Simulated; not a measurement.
# C3H8Ca: what the fields show

Input file:

```
crystal:
  periodic: [false, false, false]
  atoms:
    - {symbol: C, position_ang: [-0.870553, 1.422168, -2.850929]}
    - {symbol: C, position_ang: [-0.965175, 2.678181, -1.967924]}
    - {symbol: C, position_ang: [-0.140583, 2.515469, -0.679625]}
    - {symbol: Ca, position_ang: [-3.012961, 2.078469, -0.979109]}
    - {symbol: H, position_ang: [-1.396477, 0.533566, -2.400581]}
    - {symbol: H, position_ang: [-1.314529, 1.580679, -3.857588]}
    - {symbol: H, position_ang: [0.173943, 1.049269, -3.009751]}
    - {symbol: H, position_ang: [-0.656833, 3.583086, -2.527304]}
    - {symbol: H, position_ang: [-0.580950, 1.755015, 0.025143]}
    - {symbol: H, position_ang: [0.901720, 2.139392, -0.845234]}
    - {symbol: H, position_ang: [-0.055229, 3.466980, -0.111364]}
    - {symbol: H, position_ang: [-3.116803, 0.289892, -0.039679]}
basis:
  gaussian:
    orbitals: def2-TZVPD
hamiltonian:
  xc: {name: PBE0}
output: {forces: true, orbitals: {seedname: orbitals}}
```

Run with:

```sh
dft run input.yaml --threads 2 --pin off --max-ram 4350MiB --events-out events.jsonl --progress --plain --runs-dir runs
```

Geometry: BLYP-D3(BJ)/def2-SVP.

The calculation used isolated molecule in a Gaussian basis; Kohn-Sham density functional theory, functional PBE0.

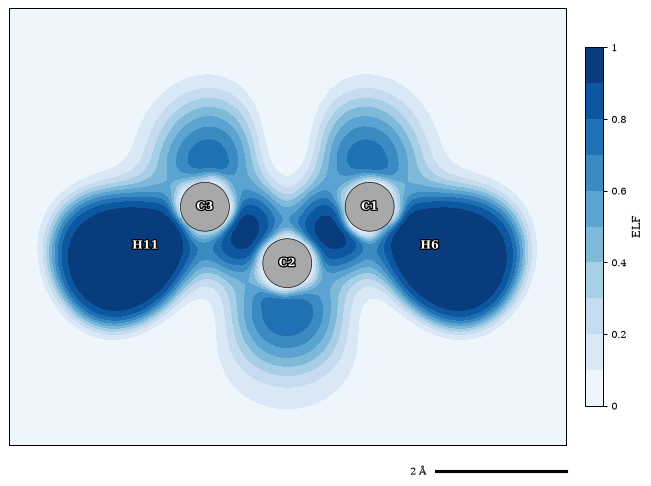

Figure 1. ELF on the plane of atoms C1, C2 and C3. Grey discs cover the atomic cores.

> What does the map show?

The plane passes through C and H nuclei.
C–C (1.54 Å): the ELF peaks at about 0.95 between the atoms, as expected for a shared electron pair.
C–H (1.11 Å): the ELF climbs to about 1 towards the hydrogen, as it does in any bond to H (a covalent bond by its length).

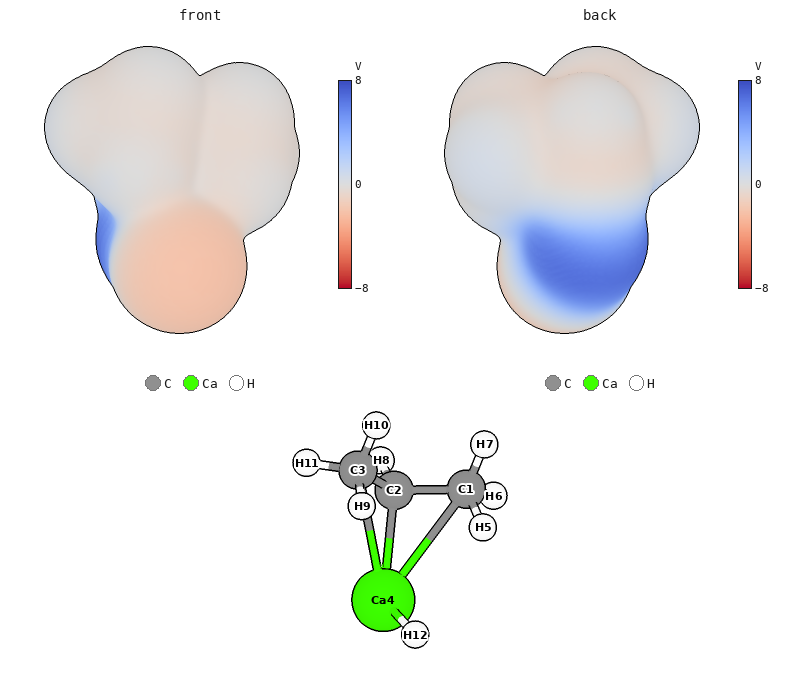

Figure 2. The molecular electrostatic potential painted on the density surface at 0.002 e/bohr³, seen from the front and from behind; red is negative and blue positive. The bare structure is drawn below in the same view.

> Which sites attract a positive test charge, and which a negative one?

A positive charge is drawn to the negative regions and a negative charge to the positive ones. The most negative region (about −2.1 V, or −48 kcal/mol for a unit charge) lies over H12, the most positive (about +6.5 V, or +150 kcal/mol for a unit charge) over Ca4.

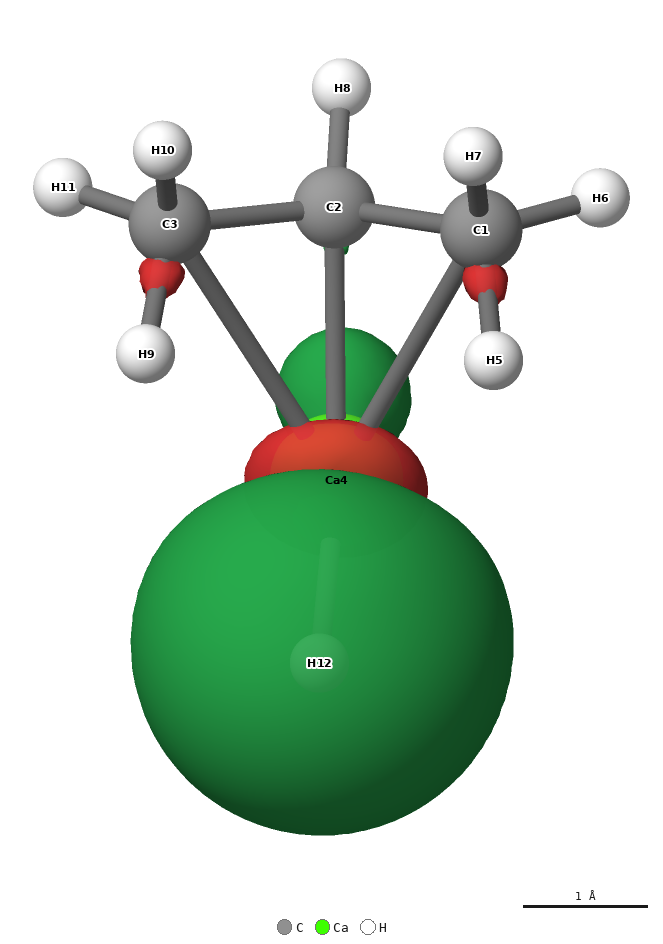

Figure 3. The HOMO−1 at ±0.1 Å⁻³ᐟ² (green and red are the two phases), seen across its widest extent.

> Describe this orbital and give its energy.

Its weight (Hirshfeld) is mainly on H12 (about 60 %) and Ca4 (about 35 %). Its energy is −5.97 eV.

The run behind this (12 atoms in its input) took 9 s (wall time) on 2 threads of Arm Neoverse V1. The host was shared, so the time is rough. The program was a development build.
